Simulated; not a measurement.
HfS$_{2}$: single-point calculation

System: HfS$_{2}$ (slab, 3 atoms in the cell).
Method: DFT, revPBE, plane waves, PAW, no spin polarisation.

Figures and captions count atoms from 1; the log counts them from 0 in places.

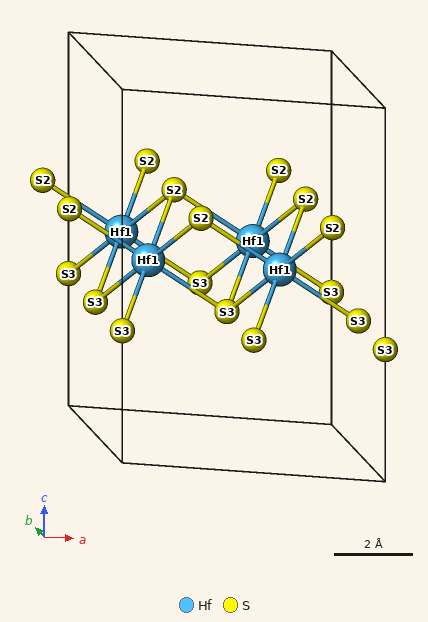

*The structure (ball-and-stick view of the 2 × 2 repeat of the cell, with the vacuum cut short, seen slightly off an axis; bonded neighbours outside the cell are drawn too; atoms are numbered from 1 in the order of the input). An atom can appear more than once, as a periodic image.*

Near neighbours in the periodic cell (some may lie outside the picture): Hf has 6 S at 2.53 Å; S has 3 Hf at 2.53 Å.

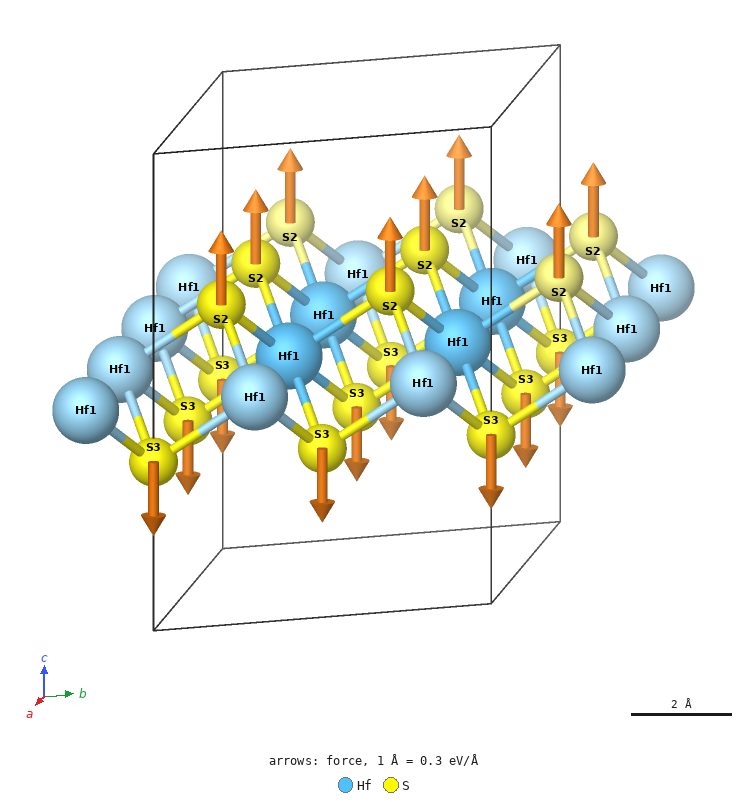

*Forces on the atoms as orange arrows (ball-and-stick view of the 2 × 2 repeat of the cell, with the vacuum cut short, seen slightly off an axis; neighbours outside the cell are drawn fainter; atoms are numbered from 1 in the order of the input).*

The largest act on S2, S3 (0.46 eV/Å). The geometry is not a stationary point of this energy.

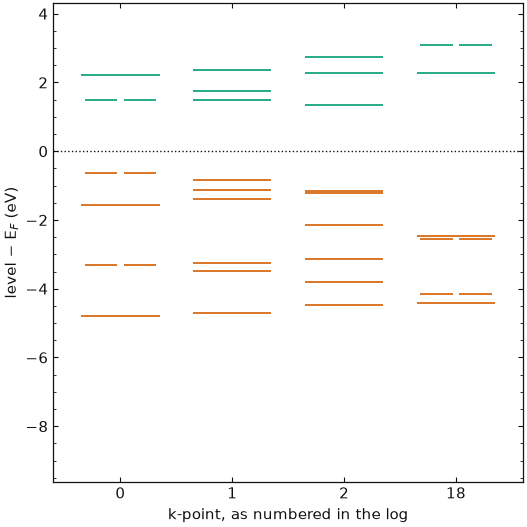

*Kohn–Sham levels near the Fermi level (dotted) at the few k-points that the log prints; levels within 0.02 eV of each other stand side by side.*

Among these points the highest filled and lowest empty levels are 1.96 eV apart; the gap on the full mesh, 1.24 eV, has an edge at a point that isn't printed.

The input that produced these results follows, with the program's output.

## The input
```yaml
crystal:
  lattice:
    - [3.5972077796, 0.0, 0.0]
    - [-1.7986038898, 3.1152733198, 0.0]
    - [0.0, 0.0, 29.84935576]
  atoms:
    - { symbol: Hf, position: [0.3333333333, 0.6666666667, 0.3015140451] }
    - { symbol: S, position: [0.6666666667, 0.3333333333, 0.3499558913] }
    - { symbol: S, position: [0.0, 0.0, 0.2530721989] }
  periodic: [true, true, false]
kpoints:
  mp_grid: { grid: [12, 12, 1] }
hamiltonian:
  xc: revpbe
scf:
  occupations: { method: gaussian, width: 0.02 }
output:
  forces: true
  eigenvalues: true
  stress: true
```

Launch command:
```bash
dft run input.yaml --threads 4 --pin off --max-ram 11264MiB --backend cpu --events-out ev --progress --plain --runs-dir out
```

## What the program printed
```
Engine: dft, x86_64-unknown-linux-gnu
Pseudopotentials: kind: paw
Pseudopotential: Hf, paw, valence charge 26, recommended cutoff 420 eV (normal), Hf.paw
Pseudopotential: S, paw, valence charge 6, recommended cutoff 420 eV (normal), S.paw
Functional definition: revPBE
  parameter kappa = 1.245
  parameter beta = 0.06672455060314922
  exchange = pbe_x(kappa = kappa, mu = beta*pi^2/3)
  correlation = pbe_c(beta = beta)
Crystal: 3 atoms, lattice volume = 334.500 Å³
Basis set: ecut = 420 eV, 6423 PW (Γ), exchange–correlation on 50×50×400 points (8 copies of the dense FFT grid, shifted against one another)
Bands: 23, of which v1, the nominal top of the filled ones, is band 19 counted from 1 (18 counted from 0)
Symmetry: 12 space group operations
Space group: P-3m1 (ITA 164), of the structure as read, at distance tolerance 6.9e-5 Å
k-points: 19 of 144
Non-local potential: Hf, projectors of the file, l = 0: 3, l = 1: 2, l = 2: 2, l = 3: 3
Non-local potential: S, projectors of the file, l = 0: 2, l = 1: 2, l = 2: 2
PAW form: soft (Blöchl's): semilocal exchange-correlation on the pseudo side does not see the compensation charge
PAW frozen core: Hf, regenerated for the run's functional, and the local potential with it (the file was generated under x = pbe(κ = 0.804, μ = 0.2195149727645171), c = pbe(β = 0.06672455060314922))
PAW frozen core: S, regenerated for the run's functional, and the local potential with it (the file was generated under x = pbe(κ = 0.804, μ = 0.2195149727645171), c = pbe(β = 0.06672455060314922))
PAW one-centre angular grid: Hf, 590 points (default); XC on 64 Gauss nodes
PAW one-centre angular grid: S, 110 points (default); XC on 64 Gauss nodes
Initial density: superposition of atomic densities (neutral atoms: chi_scale 0, normalization atom), corrected by the library's trained network
Initial wavefunctions: pseudopotential atomic-orbital guess
Functional: x = revpbe(κ = 1.245, μ = 0.2195149727645171), c = pbe(β = 0.06672455060314922)
SCF iter   1: F=—  HF=-17544.055291 eV  |F-HF|=—  |Δ(HF+E_count)|=         —  Δρ=1.02e-3  dr2=4.77e-3  ethr=1.77e-3  ⟨swp⟩=14.0  Hψ=3343  notcnv=0
preconditioner: auto → Resta (q_TF=auto, 1.899 Å⁻¹)  ε∞=1.9  [insulator: Δε(μ)=1.235 eV  Ē_g=11.790 eV  σ=0.020 eV  W_gap=1.00  n_scr=18 (ndim 8)  ℏωp=11.1 eV  f_vac=0.784  D(μ)=0.00/eV (n_scr^D=0)  ε∞_Penn≈1.9  vacuum switching on, ρ_ref=1.0e-2 e/Å³]
SCF iter   2: F=—  HF=-17544.055676 eV  |F-HF|=—  |Δ(HF+E_count)|=   3.85e-4  Δρ=5.62e-4  dr2=9.20e-4  ethr=1.26e-5  ⟨swp⟩=4.0  Hψ=1531  notcnv=0
SCF iter   3: F=—  HF=-17544.056168 eV  |F-HF|=—  |Δ(HF+E_count)|=   4.92e-4  Δρ=2.81e-4  dr2=2.19e-4  ethr=2.42e-6  ⟨swp⟩=2.6  Hψ=785  notcnv=0
SCF iter   4: F=—  HF=-17544.056567 eV  |F-HF|=—  |Δ(HF+E_count)|=   3.99e-4  Δρ=9.12e-5  dr2=1.77e-5  ethr=5.76e-7  ⟨swp⟩=3.2  Hψ=945  notcnv=0
SCF iter   5: F=—  HF=-17544.056595 eV  |F-HF|=—  |Δ(HF+E_count)|=   2.81e-5  Δρ=2.36e-5  dr2=1.65e-6  ethr=4.65e-8  ⟨swp⟩=3.3  Hψ=1106  notcnv=0
SCF iter   6: F=—  HF=-17544.056597 eV  |F-HF|=—  |Δ(HF+E_count)|=   1.97e-6  Δρ=9.05e-6  dr2=1.97e-7  ethr=4.33e-9  ⟨swp⟩=3.3  Hψ=1023  notcnv=0
SCF iter   7: F=-17544.056597 eV  HF=-17544.056597 eV  |F-HF|=7.95e-9  |Δ(HF+E_count)|=   4.12e-7  Δρ=1.57e-6  dr2=1.12e-8  ethr=2.63e-10  ⟨swp⟩=12.0  Hψ=2696  notcnv=0
SCF 1 converged in 7 iterations: F = -17544.056597 eV  dr2 = 1.12e-8
  greatest PAW one-centre occupation: 0.999 electrons in one spin orbital (limit 2), on the Hf atom at site 0 (counted from 0), in its partial waves of l = 0
SCF converged after 7 iterations
Free energy (F): -17544.056597 eV
Harris-Foulkes:  -17544.056597 eV  (|F-HF|=7.95e-9)
Internal energy: -17544.056597 eV  (E = F + TS)
E sigma→0 (E₀):  -17544.056597 eV
Fermi energy:    -5.613829 eV
--- Per-component energies (eV) ---
  E_band       = -785.386187
  E_kinetic    = 635.531118
  E_local      = -80553.758444  (includes V_loc(G=0)·N_el)
  E_nonlocal   = -1188.520456
  E_hartree    = 39673.268158
  E_xc         = -495.232070
  E_vxc        = -441.179868  (∫ρ·V_xc dr)
  E_paw        = -8140.847421  (= ΣΔE_a)
  E_vpaw       = 1416.020826  (= ΣTr[D̂ρ^β])
  E_aug_tail   = 0.000002  (compensation charges beyond the density's cutoff)
  E_ewald      = 32525.689714
  E_core_change = -0.187197  (= ΣΔE_core)
  E_smearing   = -0.000000  (= −TS)
  E_closure    = -0.000000  (closes the sum)
  Σ components = -17544.056597   (vs F -17544.056597, Δ=0.00e0)
--- Forces (eV/Å), atoms counted from 1 ---
  atom   1  Hf    -0.00000000     0.00000000     0.00000000
  atom   2  S      0.00000000    -0.00000000     0.46253916
  atom   3  S     -0.00000000     0.00000000    -0.46253916
  max |Σ_I F_I| component: 5.55e-17 eV/Å
--- 2D stress c σ (N/m, compression-positive) ---
        3.299610      -0.000000       0.000000
        0.000000       3.299610       0.000000
        0.000000       0.000000       0.000000
  P = ½ c Tr σ = 3.2996 N/m
--- Band table (eV; the first three rows and the last of 19) ---
  k-point 0: bands = ["-68.1256", "-36.8153", "-36.6951", "-36.6951", "-19.2057", "-18.2945", "-18.0656", "-18.0465", "-18.0465", "-18.0365", "-18.0365", "-18.0245", "-17.5135", "-10.4171", "-8.9129", "-8.9129", "-7.1766", "-6.2332", "-6.2332", "-4.1357", "-4.1357", "-3.3985", "-0.8711"]
  k-point 1: bands = ["-68.1251", "-36.8125", "-36.7097", "-36.6983", "-19.1256", "-18.2872", "-18.0648", "-18.0455", "-18.0426", "-18.0373", "-18.0367", "-18.0262", "-17.5257", "-10.3245", "-9.0988", "-8.8692", "-7.0020", "-6.7522", "-6.4403", "-4.1096", "-3.8745", "-3.2447", "-0.9073"]
  k-point 2: bands = ["-68.1237", "-36.8047", "-36.7495", "-36.7073", "-18.9045", "-18.2655", "-18.0627", "-18.0428", "-18.0402", "-18.0374", "-18.0306", "-18.0267", "-17.5599", "-10.0757", "-9.4248", "-8.7630", "-7.7731", "-6.8317", "-6.7677", "-4.2764", "-3.3380", "-2.8770", "-1.2577"]
  k-point 18: bands = ["-68.1173", "-36.8432", "-36.8432", "-36.7670", "-18.1630", "-18.1630", "-18.0529", "-18.0525", "-18.0450", "-18.0450", "-18.0297", "-17.5608", "-17.5608", "-10.0272", "-9.7557", "-9.7557", "-8.1723", "-8.1723", "-8.0717", "-3.3483", "-2.5379", "-2.5379", "-0.1856"]
```

## Summary

| quantity | value |
| --- | --- |
| outcome | converged |
| electrons treated | 38 |
| free energy | −17544.0566 eV |
| Fermi energy | −5.614 eV |
| gap on the k-point mesh | 1.24 eV |
| largest force (length of the vector) | 0.463 eV/Å |
| hardware | 4 threads of Intel Xeon @ 2.50GHz (Skylake/Cascade Lake), 189 GiB of memory available, shared host |
| wall time | 8.1 s (CPU time 27 s) |
| peak memory | 0.7 GiB |

## Remarks

Settings chosen away from the usual ones: hamiltonian.xc set to revpbe (from pbesol); basis.ecutwfc removed. Spin–orbit coupling is left out, which matters for Hf.
